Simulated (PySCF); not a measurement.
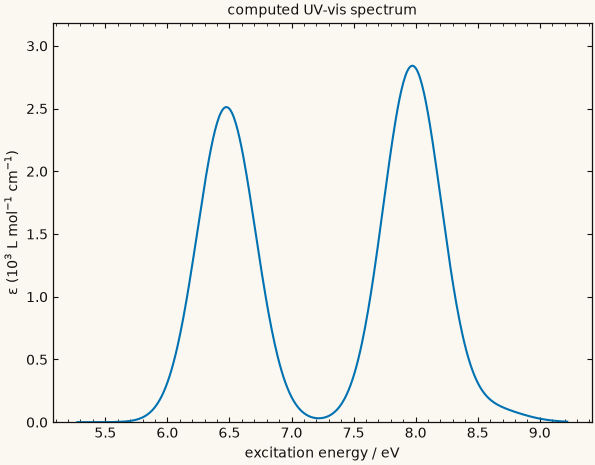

Computed absorption of SF₄, SMILES F[S](F)(F)F. Vertical TDDFT excitations, PBE0/def2-SVPD (IEF-PCM cyclohexane) with PySCF 2.14.0, at a PBE0-D3(BJ)/def2-SVP geometry (no frequency check). The lowest 6 singlet states are shown; each is broadened by a Gaussian of 1/e half-width 0.33 eV. States within 0.01 eV of each other are merged, with their strengths summed. The highest state may be half of a pair whose partner wasn't computed.

### Where is the maximum of the broadened curve, and how high is it?

At about 8.0 eV (156 nm), with ε near 2800 L mol⁻¹ cm⁻¹.

### Does any vertical transition fall in the visible?

No singlet lies below 3.1 eV (beyond 400 nm), so at this level no vertical transition falls in the visible.

### Where is the lowest singlet, and is it bright?

S1 lies at 6.48 eV (191 nm) with f = 0.051, mainly HOMO → LUMO (99 %); it is bright.

Note: core orbitals are frozen in the response.

Run time: the TDDFT PBE0/def2-SVPD run behind this (5 atoms in its input) needed 6 s of wall time on one thread of Arm Neoverse V1, with a peak memory of 0.5 GiB. The host was shared, so the time is rough.
